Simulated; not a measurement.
**HLiOS: density, localisation and related maps**

The calculation's input:

```
crystal:
  periodic: [false, false, false]
  atoms:
    - {symbol: Li, position_ang: [-0.953933, 1.577105, -1.533611]}
    - {symbol: O, position_ang: [0.620880, 1.597338, -1.387840]}
    - {symbol: S, position_ang: [2.229578, 1.855826, -1.257016]}
    - {symbol: H, position_ang: [2.685587, 0.572992, -1.116800]}
basis:
  gaussian: {orbitals: def2-TZVPD}
hamiltonian: {xc: pbe0}
output: {forces: true, orbitals: {seedname: orbitals}}
```

Command:

```sh
dft run input.yaml --threads 1 --pin off --max-ram 2610MiB --events-out events.jsonl --progress --plain --runs-dir runs
```

Geometry: B3LYP-D3(BJ)/def2-SVP.

Method: isolated molecule in a Gaussian basis; Kohn-Sham density functional theory, functional PBE0.

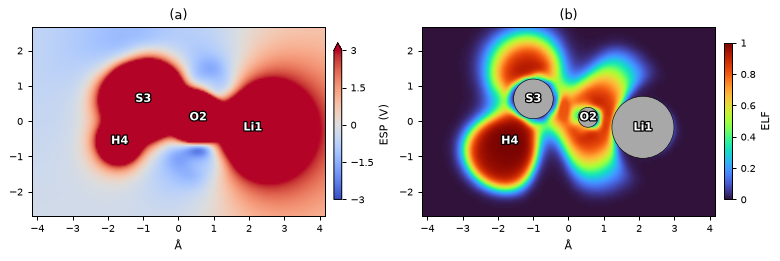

Figure 1. (a) molecular electrostatic potential; (b) electron localisation function on the molecular plane. Grey discs cover the atomic cores in the ELF map.

Read the bonding off the picture.

Atoms in the plane: Li, O, S and H.
Li–O (1.58 Å): the ELF peaks at about 0.85 in the valence shell of O, 0.6 Å from its nucleus, and is about 0.35 at the midpoint: a closed-shell, largely ionic contact.
S–O (1.63 Å): the ELF peaks at about 0.80 between the atoms, as expected for a polar covalent bond.
S–H (1.37 Å): the ELF climbs to about 1 towards the hydrogen, as it does in any bond to H; a covalent bond by its length.
The ELF also peaks beside S3, away from the bonds: lone-pair regions.
In this plane, outside the dense part of the molecule, the potential is most negative (−1.8 V) near O2.

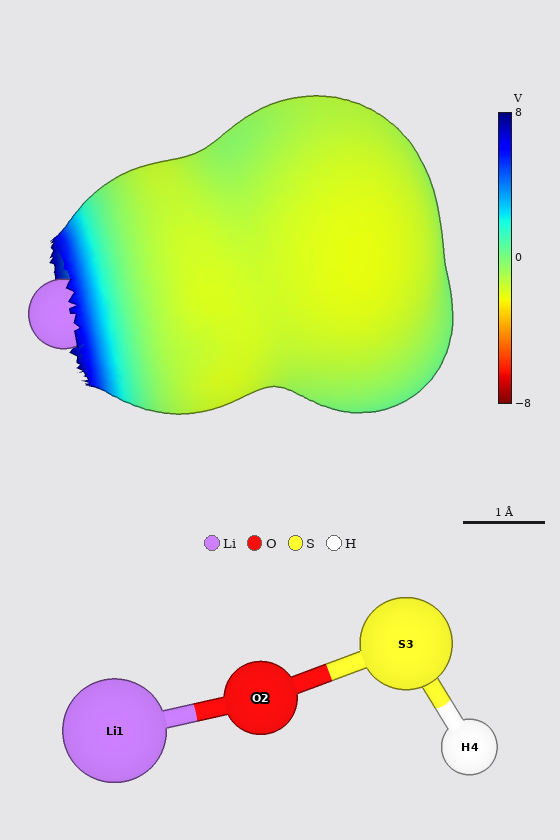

Figure 2. The molecular electrostatic potential painted on the density surface at 0.004 e/bohr³, seen at a tilt; the colour scale runs from red (negative) to blue (positive). The bare structure is drawn below in the same view.

Describe the electrostatic potential map.

The most negative region (about −2.1 V) lies over S3, the most positive (about +6.3 V) over Li1.

How polar is the molecule by this calculation?

Its dipole moment is 6.70 D.

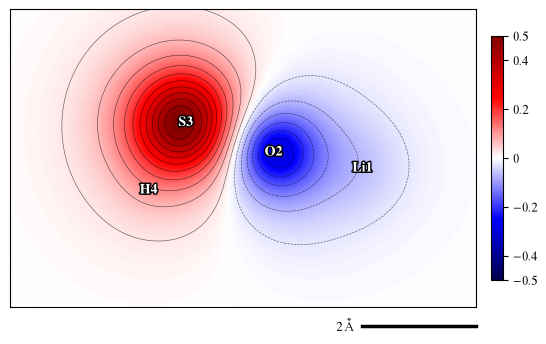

Figure 3. The HOMO on a plane 0.8 Å above the molecular plane (values in Å⁻³ᐟ²; the overall sign is arbitrary).

Where does this orbital lie, and at what energy?

Its weight (Hirshfeld) is mainly on S3 (about 65 %) and O2 (about 30 %); it changes sign across the molecular plane (π type); π-antibonding (a node) across O2–S3. Its energy is −4.68 eV.

Run time: the run behind this (4 atoms in its input) took 5.4 s of wall time on one thread of Intel Xeon at 2.5 GHz (Skylake/Cascade Lake). The host was shared, so the time is rough. The program was a development build.
